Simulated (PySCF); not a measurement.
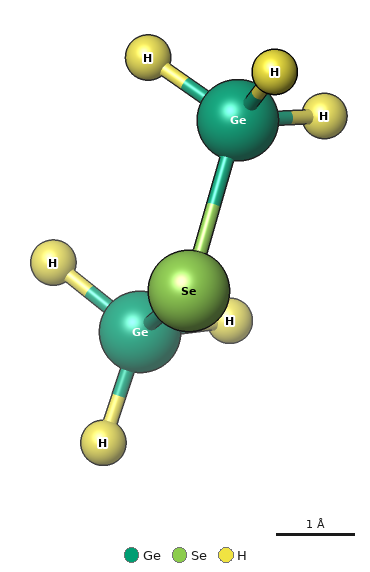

Starting structure of Ge2H6Se. A ball-and-stick model, seen from a free direction.

The start comes from GFN2-xTB.

Method: PySCF, PBE0-D3(BJ)/def2-SVP geometry optimisation, gas phase.

```xyz
9

Ge    1.6065    0.5800    0.2753
Se   -0.0686    0.8819   -1.3111
Ge   -1.6086   -0.5211   -0.2746
H     2.0266   -0.8614    0.3739
H     2.7826    1.4062   -0.1483
H     1.1630    1.0190    1.6442
H    -1.0883   -1.9281   -0.1596
H    -2.8525   -0.5244   -1.1100
H    -1.9472   -0.0461    1.1121
```

Q: Where does the relaxation end?

A: The largest move after the best rigid fit is that of Se2, 0.15 Å. By element the largest moves are Se 0.15 Å, H 0.14 Å, Ge 0.03 Å. Near-neighbour distances that change, for instance: Ge1–H4 1.505 → 1.540 Å, Ge1–Se2 2.327 → 2.355 Å. After 9 geometry steps the energy has fallen by 2.30 kcal/mol. Largest force component: 0.68 eV/Å at the start, 0.0058 eV/Å at the end. The run took about 3 core-minutes on a shared host.

Final geometry:

```xyz
9

Ge    1.6349    0.5766    0.2910
Se   -0.0140    0.7579   -1.3812
Ge   -1.6308   -0.5462   -0.2677
H     2.1543   -0.8701    0.3795
H     2.7656    1.5273   -0.1300
H     1.0481    0.9973    1.6508
H    -1.1837   -2.0179   -0.2024
H    -2.9174   -0.4120   -1.0964
H    -1.8434   -0.0069    1.1586
```

After the run, drawn alike:

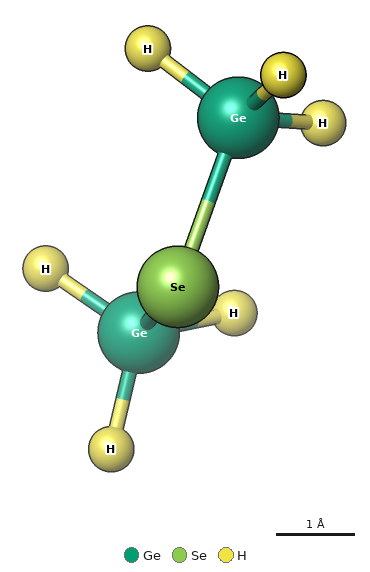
